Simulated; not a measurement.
**Molecular dynamics of AlH₃BrF (part 1 of 3)**

AlH₃BrF, computed with RKS r2SCANh-D4/def2-SVP.

It belongs to a series of runs on one base structure; here: dynamics from the highest image of the converged band. Figures and captions count atoms from 1; the log counts them from 0 in places.

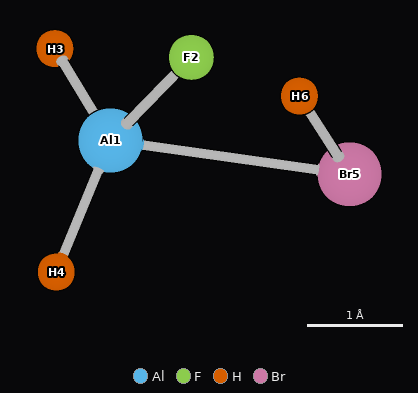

**Figure 1.** The structure as given in the input (ball-and-stick view, seen at a tilt; atoms are numbered from 1 in the order of the input). Sticks mark near contacts.

The input:
```yaml
crystal:
  periodic: [false, false, false]
  atoms:
    - { symbol: Al, position_ang: [0.011056, -0.151848, 0.011772] }
    - { symbol: F, position_ang: [0.016946, 0.061052, 1.780781] }
    - { symbol: H, position_ang: [1.414067, 0.144058, -0.633703] }
    - { symbol: H, position_ang: [-1.414313, 0.063111, -0.616512] }
    - { symbol: Br, position_ang: [0.083589, -2.580742, 0.938033] }
    - { symbol: H, position_ang: [0.054353, -1.293033, 1.838529] }
basis:
  gaussian: { orbitals: def2-SVP }
hamiltonian:
  xc: r2scanh
  dispersion: d4
md:
  timestep: 0.5
  n_steps: 200
  ensemble: nve
  temperature: 100.0
  initial_velocities: maxwell_boltzmann
  seed: 6070
```

Command:
```bash
dft run input.yaml --threads 2 --pin off --max-ram 3072MiB --backend cpu --events-out ev --progress --plain --runs-dir out
```

What the program printed:
```
Engine: dft, aarch64-unknown-linux-gnu
Functional definition: r2SCANh
  parameter a = 0.1
  parameter k0 = 0.174
  parameter k1 = 0.065
  parameter a1 = 4.9479
  exchange = (1 - a)*r2scan_x(k0 = k0, k1 = k1, a1 = a1) + a*exact_x
  correlation = r2scan_c
801 factors; integrals over basis functions are off by at most 3.8e-4 eV
mean field evaluation 1: about -79394.1728 eV, gradient 2.9e1 eV
mean field evaluation 2: about -79391.7341 eV, gradient 5.0e1 eV
mean field evaluation 4: about -79395.6022 eV, gradient 1.0e0 eV
mean field evaluation 8: about -79395.6075 eV, gradient 6.0e-3 eV
mean field -79395.60746976 eV, -2917.7347582382 hartree, gradient 2.8e-5 eV, S^2 0.000000; 0 other end points of the search recorded, 0 dependent functions left out
the calculation of the forces begins
reference -79395.60747905 eV, -2917.7347585793 hartree; 30, 30 occupied and 49, 49 virtual orbitals, 801 factors
md step     0: t =     0.00 fs  T =   100.0 K  F+E_penalty+E_count = -79395.63138155 eV  E_kin = 0.051704 eV  conserved = -79395.57967755 eV  (22 SCF iters)
these checks for a lower state are left out or cut short: starts, cluster_reference, orbital_swaps, neighbouring_geometries, increment
801 factors; integrals over basis functions are off by at most 3.8e-4 eV
mean field evaluation 16: about -79395.6040 eV, gradient 7.6e-4 eV
mean field -79395.60657949 eV, -2917.7347255213 hartree, gradient 3.9e-5 eV, S^2 0.000000; 0 other end points of the search recorded, 0 dependent functions left out
the calculation of the forces begins
reference -79395.60658878 eV, -2917.7347258625 hartree; 30, 30 occupied and 49, 49 virtual orbitals, 801 factors
md step     1: t =     0.50 fs  T =    98.3 K  F+E_penalty+E_count = -79395.63049168 eV  E_kin = 0.050816 eV  conserved = -79395.57967576 eV  (24 SCF iters)
[... from here on the SCF iterations and repeated set-up lines of each step are left out, up to the last step ...]
md step     2: t =     1.00 fs  T =    93.9 K  F+E_penalty+E_count = -79395.62821678 eV  E_kin = 0.048551 eV  conserved = -79395.57966616 eV  (25 SCF iters)
md step     3: t =     1.50 fs  T =    87.2 K  F+E_penalty+E_count = -79395.62471963 eV  E_kin = 0.045071 eV  conserved = -79395.57964910 eV  (24 SCF iters)
md step     4: t =     2.00 fs  T =    78.6 K  F+E_penalty+E_count = -79395.62027903 eV  E_kin = 0.040653 eV  conserved = -79395.57962606 eV  (24 SCF iters)
md step     5: t =     2.50 fs  T =    69.0 K  F+E_penalty+E_count = -79395.61526875 eV  E_kin = 0.035670 eV  conserved = -79395.57959893 eV  (26 SCF iters)
md step     6: t =     3.00 fs  T =    59.1 K  F+E_penalty+E_count = -79395.61012502 eV  E_kin = 0.030554 eV  conserved = -79395.57957077 eV  (25 SCF iters)
md step     7: t =     3.50 fs  T =    49.8 K  F+E_penalty+E_count = -79395.60530094 eV  E_kin = 0.025757 eV  conserved = -79395.57954432 eV  (22 SCF iters)
md step     8: t =     4.00 fs  T =    42.0 K  F+E_penalty+E_count = -79395.60121752 eV  E_kin = 0.021694 eV  conserved = -79395.57952302 eV  (21 SCF iters)
md step     9: t =     4.50 fs  T =    36.2 K  F+E_penalty+E_count = -79395.59821295 eV  E_kin = 0.018703 eV  conserved = -79395.57950948 eV  (21 SCF iters)
md step    10: t =     5.00 fs  T =    32.9 K  F+E_penalty+E_count = -79395.59650205 eV  E_kin = 0.016997 eV  conserved = -79395.57950532 eV  (22 SCF iters)
md step    11: t =     5.50 fs  T =    32.2 K  F+E_penalty+E_count = -79395.59615082 eV  E_kin = 0.016640 eV  conserved = -79395.57951061 eV  (21 SCF iters)
md step    12: t =     6.00 fs  T =    33.9 K  F+E_penalty+E_count = -79395.59707288 eV  E_kin = 0.017548 eV  conserved = -79395.57952469 eV  (21 SCF iters)
md step    13: t =     6.50 fs  T =    37.7 K  F+E_penalty+E_count = -79395.59904498 eV  E_kin = 0.019500 eV  conserved = -79395.57954511 eV  (21 SCF iters)
md step    14: t =     7.00 fs  T =    42.9 K  F+E_penalty+E_count = -79395.60174257 eV  E_kin = 0.022174 eV  conserved = -79395.57956886 eV  (23 SCF iters)
md step    15: t =     7.50 fs  T =    48.7 K  F+E_penalty+E_count = -79395.60478569 eV  E_kin = 0.025193 eV  conserved = -79395.57959292 eV  (22 SCF iters)
md step    16: t =     8.00 fs  T =    54.5 K  F+E_penalty+E_count = -79395.60778742 eV  E_kin = 0.028173 eV  conserved = -79395.57961429 eV  (24 SCF iters)
md step    17: t =     8.50 fs  T =    59.5 K  F+E_penalty+E_count = -79395.61039868 eV  E_kin = 0.030768 eV  conserved = -79395.57963092 eV  (25 SCF iters)
md step    18: t =     9.00 fs  T =    63.2 K  F+E_penalty+E_count = -79395.61234201 eV  E_kin = 0.032700 eV  conserved = -79395.57964176 eV  (24 SCF iters)
md step    19: t =     9.50 fs  T =    65.3 K  F+E_penalty+E_count = -79395.61343173 eV  E_kin = 0.033786 eV  conserved = -79395.57964617 eV  (24 SCF iters)
md step    20: t =    10.00 fs  T =    65.6 K  F+E_penalty+E_count = -79395.61358161 eV  E_kin = 0.033937 eV  conserved = -79395.57964431 eV  (24 SCF iters)
md step    21: t =    10.50 fs  T =    64.1 K  F+E_penalty+E_count = -79395.61280125 eV  E_kin = 0.033163 eV  conserved = -79395.57963784 eV  (25 SCF iters)
md step    22: t =    11.00 fs  T =    61.0 K  F+E_penalty+E_count = -79395.61118019 eV  E_kin = 0.031553 eV  conserved = -79395.57962717 eV  (24 SCF iters)
md step    23: t =    11.50 fs  T =    56.6 K  F+E_penalty+E_count = -79395.60887154 eV  E_kin = 0.029258 eV  conserved = -79395.57961402 eV  (24 SCF iters)
md step    24: t =    12.00 fs  T =    51.2 K  F+E_penalty+E_count = -79395.60606897 eV  E_kin = 0.026469 eV  conserved = -79395.57959989 eV  (25 SCF iters)
md step    25: t =    12.50 fs  T =    45.3 K  F+E_penalty+E_count = -79395.60298513 eV  E_kin = 0.023399 eV  conserved = -79395.57958586 eV  (24 SCF iters)
md step    26: t =    13.00 fs  T =    39.2 K  F+E_penalty+E_count = -79395.59983272 eV  E_kin = 0.020260 eV  conserved = -79395.57957298 eV  (24 SCF iters)
md step    27: t =    13.50 fs  T =    33.4 K  F+E_penalty+E_count = -79395.59680849 eV  E_kin = 0.017246 eV  conserved = -79395.57956219 eV  (24 SCF iters)
md step    28: t =    14.00 fs  T =    28.1 K  F+E_penalty+E_count = -79395.59408087 eV  E_kin = 0.014527 eV  conserved = -79395.57955348 eV  (23 SCF iters)
md step    29: t =    14.50 fs  T =    23.7 K  F+E_penalty+E_count = -79395.59178423 eV  E_kin = 0.012237 eV  conserved = -79395.57954721 eV  (23 SCF iters)
md step    30: t =    15.00 fs  T =    20.3 K  F+E_penalty+E_count = -79395.59001535 eV  E_kin = 0.010472 eV  conserved = -79395.57954334 eV  (23 SCF iters)
md step    31: t =    15.50 fs  T =    18.0 K  F+E_penalty+E_count = -79395.58883441 eV  E_kin = 0.009293 eV  conserved = -79395.57954160 eV  (21 SCF iters)
md step    32: t =    16.00 fs  T =    16.9 K  F+E_penalty+E_count = -79395.58826868 eV  E_kin = 0.008727 eV  conserved = -79395.57954175 eV  (21 SCF iters)
md step    33: t =    16.50 fs  T =    17.0 K  F+E_penalty+E_count = -79395.58831719 eV  E_kin = 0.008774 eV  conserved = -79395.57954327 eV  (22 SCF iters)
md step    34: t =    17.00 fs  T =    18.2 K  F+E_penalty+E_count = -79395.58895634 eV  E_kin = 0.009410 eV  conserved = -79395.57954587 eV  (21 SCF iters)
md step    35: t =    17.50 fs  T =    20.5 K  F+E_penalty+E_count = -79395.59014448 eV  E_kin = 0.010595 eV  conserved = -79395.57954948 eV  (21 SCF iters)
md step    36: t =    18.00 fs  T =    23.7 K  F+E_penalty+E_count = -79395.59182464 eV  E_kin = 0.012271 eV  conserved = -79395.57955394 eV  (21 SCF iters)
md step    37: t =    18.50 fs  T =    27.8 K  F+E_penalty+E_count = -79395.59392647 eV  E_kin = 0.014367 eV  conserved = -79395.57955922 eV  (21 SCF iters)
md step    38: t =    19.00 fs  T =    32.5 K  F+E_penalty+E_count = -79395.59636653 eV  E_kin = 0.016801 eV  conserved = -79395.57956558 eV  (21 SCF iters)
md step    39: t =    19.50 fs  T =    37.7 K  F+E_penalty+E_count = -79395.59904699 eV  E_kin = 0.019474 eV  conserved = -79395.57957257 eV  (21 SCF iters)
md step    40: t =    20.00 fs  T =    43.1 K  F+E_penalty+E_count = -79395.60185685 eV  E_kin = 0.022277 eV  conserved = -79395.57958030 eV  (22 SCF iters)
md step    41: t =    20.50 fs  T =    48.5 K  F+E_penalty+E_count = -79395.60467248 eV  E_kin = 0.025084 eV  conserved = -79395.57958861 eV  (24 SCF iters)
md step    42: t =    21.00 fs  T =    53.7 K  F+E_penalty+E_count = -79395.60736123 eV  E_kin = 0.027764 eV  conserved = -79395.57959708 eV  (23 SCF iters)
md step    43: t =    21.50 fs  T =    58.4 K  F+E_penalty+E_count = -79395.60978781 eV  E_kin = 0.030183 eV  conserved = -79395.57960516 eV  (22 SCF iters)
md step    44: t =    22.00 fs  T =    62.3 K  F+E_penalty+E_count = -79395.61182309 eV  E_kin = 0.032211 eV  conserved = -79395.57961219 eV  (22 SCF iters)
md step    45: t =    22.50 fs  T =    65.3 K  F+E_penalty+E_count = -79395.61335437 eV  E_kin = 0.033737 eV  conserved = -79395.57961721 eV  (23 SCF iters)
md step    46: t =    23.00 fs  T =    67.1 K  F+E_penalty+E_count = -79395.61429749 eV  E_kin = 0.034677 eV  conserved = -79395.57962006 eV  (22 SCF iters)
md step    47: t =    23.50 fs  T =    67.7 K  F+E_penalty+E_count = -79395.61460553 eV  E_kin = 0.034985 eV  conserved = -79395.57962004 eV  (23 SCF iters)
md step    48: t =    24.00 fs  T =    67.0 K  F+E_penalty+E_count = -79395.61427727 eV  E_kin = 0.034660 eV  conserved = -79395.57961695 eV  (22 SCF iters)
md step    49: t =    24.50 fs  T =    65.3 K  F+E_penalty+E_count = -79395.61336081 eV  E_kin = 0.033750 eV  conserved = -79395.57961090 eV  (22 SCF iters)
md step    50: t =    25.00 fs  T =    62.6 K  F+E_penalty+E_count = -79395.61195247 eV  E_kin = 0.032350 eV  conserved = -79395.57960204 eV  (22 SCF iters)
md step    51: t =    25.50 fs  T =    59.2 K  F+E_penalty+E_count = -79395.61019161 eV  E_kin = 0.030601 eV  conserved = -79395.57959090 eV  (22 SCF iters)
md step    52: t =    26.00 fs  T =    55.5 K  F+E_penalty+E_count = -79395.60825113 eV  E_kin = 0.028672 eV  conserved = -79395.57957876 eV  (22 SCF iters)
md step    53: t =    26.50 fs  T =    51.7 K  F+E_penalty+E_count = -79395.60632261 eV  E_kin = 0.026756 eV  conserved = -79395.57956633 eV  (22 SCF iters)
md step    54: t =    27.00 fs  T =    48.4 K  F+E_penalty+E_count = -79395.60460164 eV  E_kin = 0.025047 eV  conserved = -79395.57955485 eV  (21 SCF iters)
md step    55: t =    27.50 fs  T =    45.9 K  F+E_penalty+E_count = -79395.60327028 eV  E_kin = 0.023725 eV  conserved = -79395.57954521 eV  (21 SCF iters)
md step    56: t =    28.00 fs  T =    44.4 K  F+E_penalty+E_count = -79395.60248136 eV  E_kin = 0.022943 eV  conserved = -79395.57953831 eV  (21 SCF iters)
md step    57: t =    28.50 fs  T =    44.1 K  F+E_penalty+E_count = -79395.60234446 eV  E_kin = 0.022810 eV  conserved = -79395.57953477 eV  (22 SCF iters)
md step    58: t =    29.00 fs  T =    45.2 K  F+E_penalty+E_count = -79395.60291564 eV  E_kin = 0.023381 eV  conserved = -79395.57953496 eV  (21 SCF iters)
md step    59: t =    29.50 fs  T =    47.7 K  F+E_penalty+E_count = -79395.60419182 eV  E_kin = 0.024653 eV  conserved = -79395.57953892 eV  (21 SCF iters)
md step    60: t =    30.00 fs  T =    51.4 K  F+E_penalty+E_count = -79395.60611024 eV  E_kin = 0.026564 eV  conserved = -79395.57954628 eV  (21 SCF iters)
md step    61: t =    30.50 fs  T =    56.1 K  F+E_penalty+E_count = -79395.60855391 eV  E_kin = 0.028997 eV  conserved = -79395.57955643 eV  (21 SCF iters)
md step    62: t =    31.00 fs  T =    61.5 K  F+E_penalty+E_count = -79395.61136152 eV  E_kin = 0.031793 eV  conserved = -79395.57956842 eV  (21 SCF iters)
md step    63: t =    31.50 fs  T =    67.2 K  F+E_penalty+E_count = -79395.61434215 eV  E_kin = 0.034761 eV  conserved = -79395.57958111 eV  (21 SCF iters)
md step    64: t =    32.00 fs  T =    72.9 K  F+E_penalty+E_count = -79395.61729266 eV  E_kin = 0.037699 eV  conserved = -79395.57959339 eV  (23 SCF iters)
md step    65: t =    32.50 fs  T =    78.2 K  F+E_penalty+E_count = -79395.62001619 eV  E_kin = 0.040412 eV  conserved = -79395.57960426 eV  (21 SCF iters)
md step    66: t =    33.00 fs  T =    82.6 K  F+E_penalty+E_count = -79395.62233984 eV  E_kin = 0.042727 eV  conserved = -79395.57961275 eV  (22 SCF iters)
md step    67: t =    33.50 fs  T =    86.1 K  F+E_penalty+E_count = -79395.62413011 eV  E_kin = 0.044512 eV  conserved = -79395.57961816 eV  (22 SCF iters)
md step    68: t =    34.00 fs  T =    88.4 K  F+E_penalty+E_count = -79395.62530365 eV  E_kin = 0.045684 eV  conserved = -79395.57961969 eV  (23 SCF iters)
md step    69: t =    34.50 fs  T =    89.4 K  F+E_penalty+E_count = -79395.62583466 eV  E_kin = 0.046217 eV  conserved = -79395.57961775 eV  (21 SCF iters)
md step    70: t =    35.00 fs  T =    89.2 K  F+E_penalty+E_count = -79395.62575376 eV  E_kin = 0.046141 eV  conserved = -79395.57961254 eV  (23 SCF iters)
md step    71: t =    35.50 fs  T =    88.1 K  F+E_penalty+E_count = -79395.62514363 eV  E_kin = 0.045539 eV  conserved = -79395.57960467 eV  (22 SCF iters)
md step    72: t =    36.00 fs  T =    86.1 K  F+E_penalty+E_count = -79395.62412936 eV  E_kin = 0.044534 eV  conserved = -79395.57959517 eV  (22 SCF iters)
md step    73: t =    36.50 fs  T =    83.7 K  F+E_penalty+E_count = -79395.62286489 eV  E_kin = 0.043280 eV  conserved = -79395.57958448 eV  (23 SCF iters)
md step    74: t =    37.00 fs  T =    81.1 K  F+E_penalty+E_count = -79395.62151992 eV  E_kin = 0.041946 eV  conserved = -79395.57957347 eV  (23 SCF iters)
md step    75: t =    37.50 fs  T =    78.7 K  F+E_penalty+E_count = -79395.62026632 eV  E_kin = 0.040703 eV  conserved = -79395.57956332 eV  (23 SCF iters)
md step    76: t =    38.00 fs  T =    76.8 K  F+E_penalty+E_count = -79395.61926496 eV  E_kin = 0.039711 eV  conserved = -79395.57955415 eV  (22 SCF iters)
md step    77: t =    38.50 fs  T =    75.6 K  F+E_penalty+E_count = -79395.61865857 eV  E_kin = 0.039112 eV  conserved = -79395.57954670 eV  (23 SCF iters)
md step    78: t =    39.00 fs  T =    75.5 K  F+E_penalty+E_count = -79395.61856476 eV  E_kin = 0.039024 eV  conserved = -79395.57954107 eV  (23 SCF iters)
md step    79: t =    39.50 fs  T =    76.5 K  F+E_penalty+E_count = -79395.61907363 eV  E_kin = 0.039536 eV  conserved = -79395.57953720 eV  (22 SCF iters)
md step    80: t =    40.00 fs  T =    78.7 K  F+E_penalty+E_count = -79395.62024728 eV  E_kin = 0.040712 eV  conserved = -79395.57953511 eV  (22 SCF iters)
md step    81: t =    40.50 fs  T =    82.4 K  F+E_penalty+E_count = -79395.62212011 eV  E_kin = 0.042585 eV  conserved = -79395.57953512 eV  (26 SCF iters)
md step    82: t =    41.00 fs  T =    87.3 K  F+E_penalty+E_count = -79395.62469767 eV  E_kin = 0.045161 eV  conserved = -79395.57953676 eV  (25 SCF iters)
md step    83: t =    41.50 fs  T =    93.6 K  F+E_penalty+E_count = -79395.62795725 eV  E_kin = 0.048417 eV  conserved = -79395.57954065 eV  (25 SCF iters)
md step    84: t =    42.00 fs  T =   101.1 K  F+E_penalty+E_count = -79395.63184325 eV  E_kin = 0.052296 eV  conserved = -79395.57954717 eV  (25 SCF iters)
md step    85: t =    42.50 fs  T =   109.7 K  F+E_penalty+E_count = -79395.63626212 eV  E_kin = 0.056705 eV  conserved = -79395.57955692 eV  (25 SCF iters)
md step    86: t =    43.00 fs  T =   119.0 K  F+E_penalty+E_count = -79395.64107482 eV  E_kin = 0.061504 eV  conserved = -79395.57957048 eV  (25 SCF iters)
md step    87: t =    43.50 fs  T =   128.6 K  F+E_penalty+E_count = -79395.64608817 eV  E_kin = 0.066500 eV  conserved = -79395.57958809 eV  (24 SCF iters)
md step    88: t =    44.00 fs  T =   138.2 K  F+E_penalty+E_count = -79395.65104973 eV  E_kin = 0.071439 eV  conserved = -79395.57961110 eV  (24 SCF iters)
md step    89: t =    44.50 fs  T =   147.0 K  F+E_penalty+E_count = -79395.65564261 eV  E_kin = 0.076004 eV  conserved = -79395.57963869 eV  (24 SCF iters)
md step    90: t =    45.00 fs  T =   154.4 K  F+E_penalty+E_count = -79395.65949486 eV  E_kin = 0.079825 eV  conserved = -79395.57966950 eV  (23 SCF iters)
md step    91: t =    45.50 fs  T =   159.6 K  F+E_penalty+E_count = -79395.66220315 eV  E_kin = 0.082503 eV  conserved = -79395.57970055 eV  (23 SCF iters)
md step    92: t =    46.00 fs  T =   161.8 K  F+E_penalty+E_count = -79395.66338080 eV  E_kin = 0.083654 eV  conserved = -79395.57972687 eV  (23 SCF iters)
md step    93: t =    46.50 fs  T =   160.5 K  F+E_penalty+E_count = -79395.66273426 eV  E_kin = 0.082993 eV  conserved = -79395.57974095 eV  (23 SCF iters)
md step    94: t =    47.00 fs  T =   155.6 K  F+E_penalty+E_count = -79395.66016887 eV  E_kin = 0.080433 eV  conserved = -79395.57973595 eV  (23 SCF iters)
md step    95: t =    47.50 fs  T =   147.4 K  F+E_penalty+E_count = -79395.65589929 eV  E_kin = 0.076194 eV  conserved = -79395.57970500 eV  (24 SCF iters)
md step    96: t =    48.00 fs  T =   137.1 K  F+E_penalty+E_count = -79395.65053683 eV  E_kin = 0.070890 eV  conserved = -79395.57964693 eV  (23 SCF iters)
md step    97: t =    48.50 fs  T =   126.7 K  F+E_penalty+E_count = -79395.64509090 eV  E_kin = 0.065521 eV  conserved = -79395.57956960 eV  (23 SCF iters)
md step    98: t =    49.00 fs  T =   118.6 K  F+E_penalty+E_count = -79395.64083550 eV  E_kin = 0.061345 eV  conserved = -79395.57949087 eV  (23 SCF iters)
md step    99: t =    49.50 fs  T =   115.3 K  F+E_penalty+E_count = -79395.63903057 eV  E_kin = 0.059596 eV  conserved = -79395.57943456 eV  (24 SCF iters)
md step   100: t =    50.00 fs  T =   118.3 K  F+E_penalty+E_count = -79395.64056325 eV  E_kin = 0.061143 eV  conserved = -79395.57942073 eV  (21 SCF iters)
md step   101: t =    50.50 fs  T =   128.0 K  F+E_penalty+E_count = -79395.64564686 eV  E_kin = 0.066190 eV  conserved = -79395.57945685 eV  (21 SCF iters)
md step   102: t =    51.00 fs  T =   143.5 K  F+E_penalty+E_count = -79395.65371540 eV  E_kin = 0.074182 eV  conserved = -79395.57953301 eV  (21 SCF iters)
md step   103: t =    51.50 fs  T =   162.4 K  F+E_penalty+E_count = -79395.66357400 eV  E_kin = 0.083947 eV  conserved = -79395.57962704 eV  (23 SCF iters)
md step   104: t =    52.00 fs  T =   181.8 K  F+E_penalty+E_count = -79395.67373648 eV  E_kin = 0.094023 eV  conserved = -79395.57971363 eV  (23 SCF iters)
md step   105: t =    52.50 fs  T =   199.3 K  F+E_penalty+E_count = -79395.68280680 eV  E_kin = 0.103032 eV  conserved = -79395.57977478 eV  (23 SCF iters)
md step   106: t =    53.00 fs  T =   212.7 K  F+E_penalty+E_count = -79395.68976305 eV  E_kin = 0.109960 eV  conserved = -79395.57980298 eV  (23 SCF iters)
md step   107: t =    53.50 fs  T =   221.0 K  F+E_penalty+E_count = -79395.69408432 eV  E_kin = 0.114284 eV  conserved = -79395.57980058 eV  (23 SCF iters)
md step   108: t =    54.00 fs  T =   224.3 K  F+E_penalty+E_count = -79395.69573224 eV  E_kin = 0.115957 eV  conserved = -79395.57977477 eV  (24 SCF iters)
```

Cost: the r2SCANh-D4/def2-SVP dynamics run behind this (6 atoms in its input) needed 6.8 min of wall time on 2 threads of Arm Neoverse V2, with a peak memory of 0.17 GiB. The host was shared, so the time is rough. The program was a development build.
